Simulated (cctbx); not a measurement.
# Bonding in the diffraction of AlRu

AlRu (space group Pm3̄m, No. 221), with a = 3.006 Å. Static structure factors of the conventional cell, from a density by PBE in GPAW (a 450 eV cutoff and 8 × 8 × 8 k-points), are set against those of free spherical atoms at the same places. The geometry is the one relaxed with PBE.

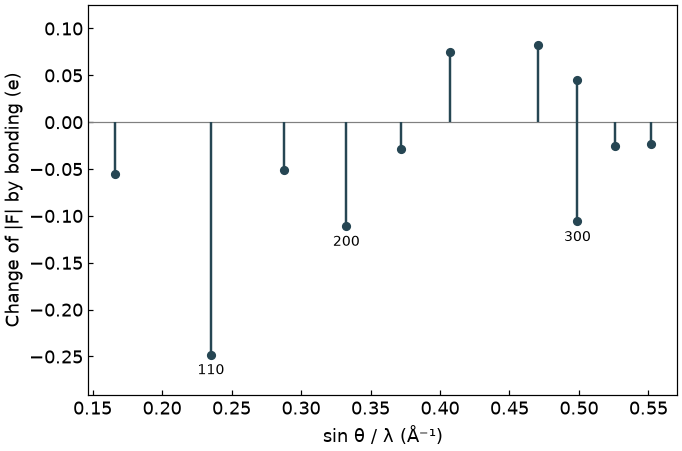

Among the reflections shown the largest change is on 110: |F| goes from 41.76 to 41.51 e, a change of −0.6 %.

| reflection | d (Å) | free atoms (e) | crystal (e) | change (e) |
| --- | --- | --- | --- | --- |
| 100 | 3.006 | 27.21 | 27.15 | −0.055 |
| 110 | 2.126 | 41.76 | 41.51 | −0.248 |
| 111 | 1.736 | 22.44 | 22.39 | −0.051 |
| 200 | 1.503 | 35.90 | 35.79 | −0.111 |
| 210 | 1.345 | 19.77 | 19.75 | −0.029 |
| 211 | 1.227 | 32.20 | 32.27 | 0.075 |
| 220 | 1.063 | 29.53 | 29.61 | 0.082 |
| 221 | 1.002 | 17.07 | 17.12 | 0.045 |

The structure is taken as given: this run doesn't tell whether it is the form that the compound takes at room conditions.

Unless a measurement is named, the values are calculated.

Measured cost of this study's runs, whether or not they are used above (AlRu), on shared hosts:

| program | run | level | atoms | k-mesh | cutoff | hardware | wall time |
| --- | --- | --- | --- | --- | --- | --- | --- |
| GPAW | SCF and density | PBE | 2 | 8×8×8 | 450 eV | 4 MPI ranks of Arm Neoverse V1 | 5.7 s |
| cctbx | structure factors | – | – | – | – | 1 thread of Arm Neoverse V1 | 0.34 s |

Each time is that of one step. Some steps read the files of earlier runs, which need not all be listed here.
